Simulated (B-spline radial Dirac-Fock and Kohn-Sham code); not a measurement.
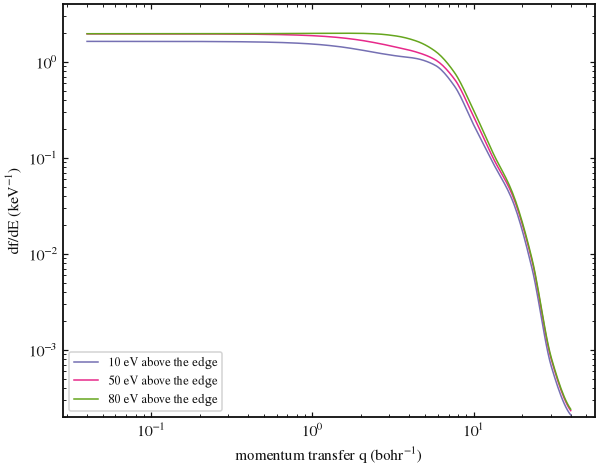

Fig. 1. The generalised oscillator strength of one subshell against momentum transfer, at the energies in the key. System: atomic Th, N4 (4d3/2) edge at 712.1 eV. Level of theory: first Born approximation, a Dirac–Hartree–Slater potential with a Latter tail, continuum alone (no white lines); calculated with a B-spline radial atomic code.

At 80 eV above the edge the optical limit (small q) is 1.96 keV⁻¹; the strength is flat at small q (the dipole region) and has dropped to half near q ≈ 6.8 bohr⁻¹. At 10 eV above the edge the optical limit is 1.63 keV⁻¹.
